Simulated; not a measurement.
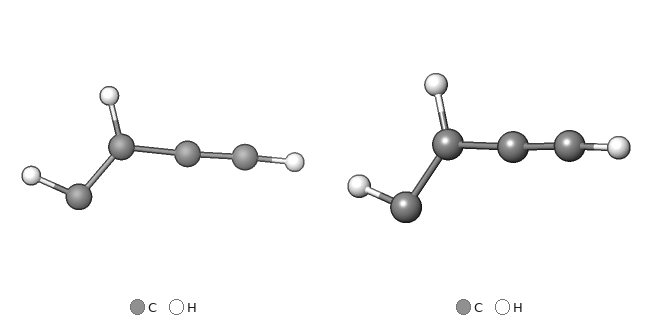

Figure made from data computed with an electronic-structure code.

Both panels show the same species.

Charge −1, singlet.

Give the formula.

Answer. C4H3(-), 7 atoms: 4 carbon and 3 hydrogen.

How many bonds of each kind are drawn?

Answer. 3 C–C, 3 C–H. Sticks follow a distance rule.

How many sets of symmetry-equivalent atoms are there?

Answer. 7: 1 C, 1 C, 1 C, 1 C, 1 H, 1 H, 1 H.

Give the symmetry (Schoenflies symbol).

Answer. Cs.

Cost: the run behind this (7 atoms in its input) took 29 s (wall time) on 2 threads of Arm Neoverse V1. The host was shared, and the program was a development build.
